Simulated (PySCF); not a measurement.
## Electronic structure of C6H5F2O (SMILES OC1=C(F)[CH]CC(F)=C1) (doublet) in real space

```xyz
14

O     2.6283    0.2944    0.2466
C     1.2861    0.1723    0.1154
C     0.6149   -1.0539    0.3088
F     1.3973   -2.1185    0.6413
C    -0.7213   -1.2178    0.1834
C    -1.6107   -0.0769   -0.1792
C    -0.8291    1.1780   -0.3630
F    -1.5672    2.2595   -0.6943
C     0.5100    1.2971   -0.2286
H     3.0070   -0.5628    0.4866
H    -1.1664   -2.1850    0.3446
H    -2.3792    0.0734    0.5958
H    -2.1729   -0.3038   -1.0992
H     1.0024    2.2434   -0.3801
```

Geometry: GFN2-xTB.

The calculation used UKS B3LYP, pcH-1 on C F H O, non-relativistic, mean-field spin-orbit, GIAO in PySCF 2.14.0, density-fitted response routines.

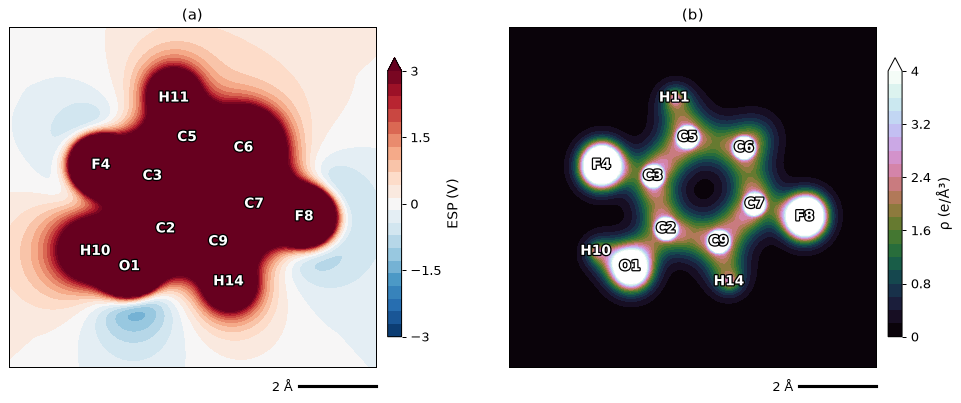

Figure 1. (a) molecular electrostatic potential; (b) electron density on the plane of atoms C5, C6 and C7.

Read the bonding off the picture.

- The plane passes through O, C, F and H nuclei.
- C–F (1.35 Å): ρ at the midpoint is about 2.2 e/Å³, with its minimum of 1.7 e/Å³ about 0.5 Å from C.
- C–C (1.35 Å): ρ at the midpoint is about 2.3 e/Å³.
- C–O (1.35 Å): ρ is about 2.3 e/Å³ halfway, with its minimum of 2 e/Å³ about 0.5 Å from C.
- O–H (0.97 Å): the density is about 3.7 e/Å³ at the midpoint.
- C–C (1.41 Å): the density is about 2 e/Å³ at the midpoint.
- In this plane, outside the dense part of the molecule, the potential is most negative (−1.4 V) near O1.

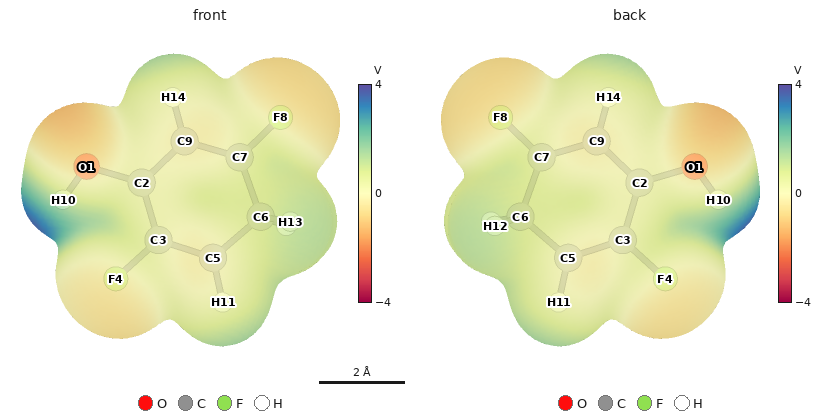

Figure 2. The molecular electrostatic potential painted on the density surface at 0.004 e/bohr³, seen from the front and from behind; the colour scale runs from red (negative) to blue (positive).

Where is the surface potential most negative and most positive?

The most negative region (about −1.2 V) lies over O1, the most positive (about +3.4 V) over H10. O1 is a likely acceptor of a hydrogen bond.

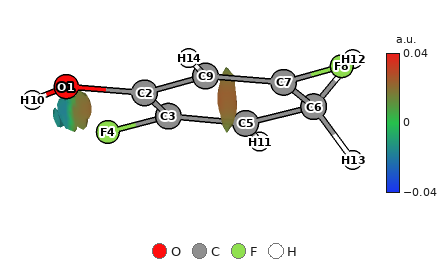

Figure 3. Non-covalent interaction (NCI) plot: the surface where the reduced density gradient is 0.5, for densities under 0.05 a.u., coloured by sign(λ₂)ρ; seen from one side.

What holds or crowds the atoms apart from the covalent bonds?

- H10···F4 (2.2 Å): a hydrogen bond (blue, attractive)
- Inside the ring or cage of C2, C3, C5, C6, C7 and C9: steric crowding (red)

The PySCF run behind this (14 atoms in its input) needed 75 s of wall time on one thread of Arm Neoverse V1, with a peak memory of 0.96 GiB. The host was shared with other jobs.
